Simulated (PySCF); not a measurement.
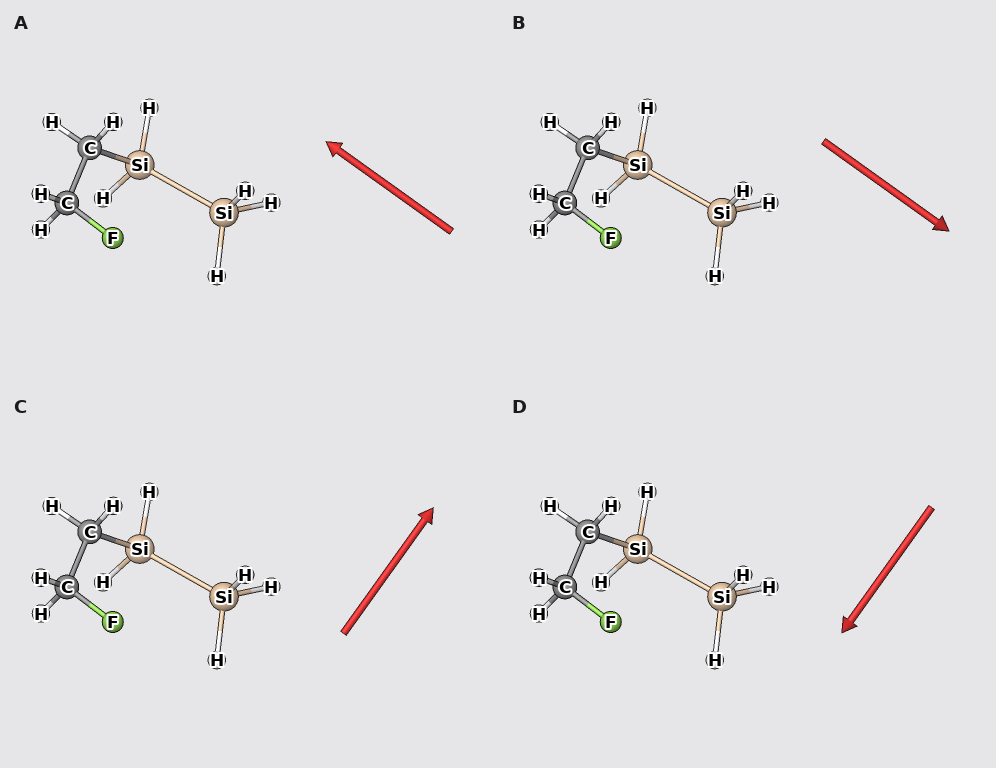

The same molecule four times, each with an arrow. The computed structure is the end point of a GFN2-xTB optimisation. No frequency run is at hand to confirm it as a minimum. Level of theory: PBE0/def2-SVPD, gas phase (PySCF 2.14.0).

Which arrow points along the dipole moment, from the negative to the positive end?

A. The dipole moment is 1.87 D.

The geometry is semi-empirical. Around Si such bond lengths and angles can be off by a tenth of an ångström or more and by several degrees, and values that hang on the shape move with them.

Timing: the TDDFT PBE0/def2-SVPD run behind this (14 atoms in its input) took 24 s of wall time on one thread of Arm Neoverse V1, with a peak memory of 0.66 GiB. The host was shared with other jobs, which can slow a run.
